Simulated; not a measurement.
**F₃H₈NO₂Si₂: density, localisation and related maps**

Input

```
crystal:
  periodic: [false, false, false]
  atoms:
    - {symbol: Si, position_ang: [-0.604631, 0.999621, 0.335002]}
    - {symbol: O, position_ang: [-0.343966, -0.276341, -0.852847]}
    - {symbol: Si, position_ang: [0.655941, -0.124027, -2.203705]}
    - {symbol: F, position_ang: [-1.952411, 0.170496, 0.837239]}
    - {symbol: F, position_ang: [0.787238, 1.722580, -0.228496]}
    - {symbol: F, position_ang: [-1.465274, 2.304968, 0.003427]}
    - {symbol: H, position_ang: [0.221740, -1.035370, 1.449266]}
    - {symbol: N, position_ang: [0.200668, 0.515596, 1.839755]}
    - {symbol: H, position_ang: [-0.202548, -1.237671, -0.119117]}
    - {symbol: O, position_ang: [0.050900, -1.892105, 0.855474]}
    - {symbol: H, position_ang: [0.288337, 1.101432, -2.938750]}
    - {symbol: H, position_ang: [2.083423, -0.148128, -1.816743]}
    - {symbol: H, position_ang: [0.352885, -1.327707, -3.017262]}
    - {symbol: H, position_ang: [-0.388738, 0.550780, 2.661074]}
    - {symbol: H, position_ang: [1.087665, 0.962567, 2.027117]}
    - {symbol: H, position_ang: [-0.771331, -2.286692, 1.168565]}
basis:
  gaussian: {orbitals: def2-TZVPP}
hamiltonian: {xc: pbe0, dispersion: d4}
output: {orbitals: {seedname: orbitals}}
```

Launched as:

```sh
dft run in.yaml --threads 4 --pin off --events-out ev --progress --plain --max-ram 46080MiB --backend cuda --devices 0, --max-vram 37GiB
```

A transition-state structure; geometry: PBE0-D4/def2-TZVP.

Method: RKS PBE0-D4/def2-TZVPP.

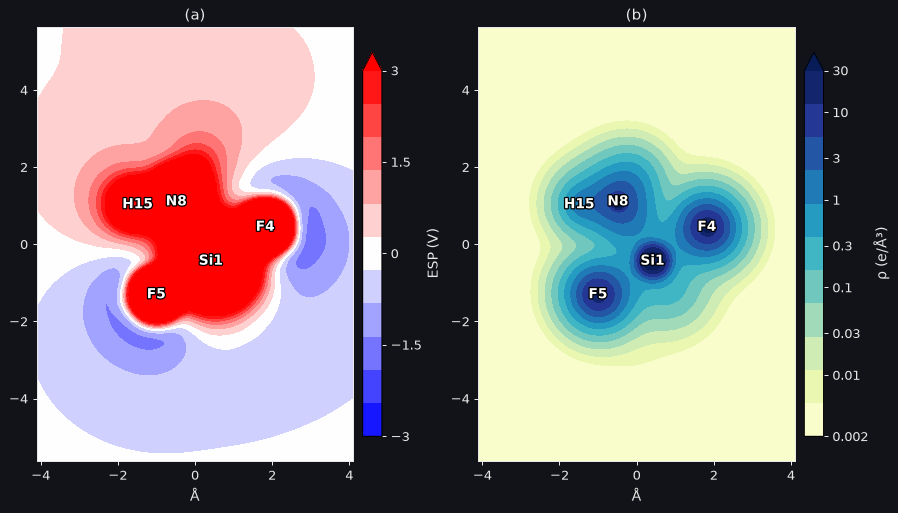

Figure 1. (a) electrostatic potential; (b) electron density on the plane of atoms F4, Si1 and N8.

### Describe what can be read from this map.

Atoms in the plane: Si, F, N and H. Si–N (1.77 Å): ρ at the midpoint is about 1.1 e/Å³. Si–F (1.66 Å): ρ at the midpoint is about 1 e/Å³. N–H (1.01 Å): ρ at the midpoint is about 2.9 e/Å³. In this plane, outside the dense part of the molecule, the potential is most negative (−1.7 V) near F4.

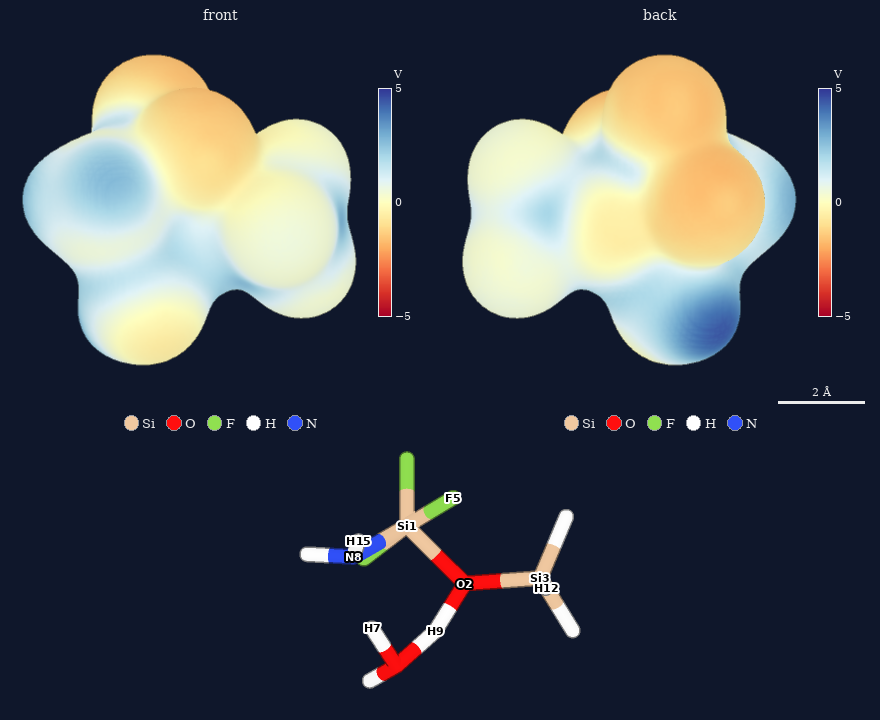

Figure 2. The electrostatic potential painted on the density surface at 0.004 e/bohr³, seen from the front and from behind; red is negative and blue positive. The bare structure is drawn below in the same view.

### Which sites attract a positive test charge, and which a negative one?

A positive charge is drawn to the negative regions and a negative charge to the positive ones. The most negative region (about −1.7 V) lies over F4 and F5, the most positive (about +4.2 V) over H16.

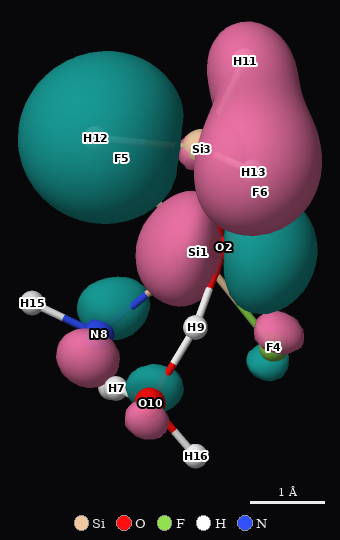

Figure 3. The HOMO−1 at ±0.1 Å⁻³ᐟ² (teal and pink are the two phases), seen at an oblique angle.

### What is the character of this orbital?

It lies mainly on Si3 (about 30 %), H12 (about 25 %), O2 (about 20 %) and H13 (about 10 %). Its energy is −9.45 eV.

Timing: the PBE0-D4/def2-TZVPP run behind this (16 atoms in its input) needed 3.1 s of wall time on one NVIDIA H100 GPU, with 4 threads of AMD EPYC 7R13. The host and GPU were shared with other jobs. The program was a development build.
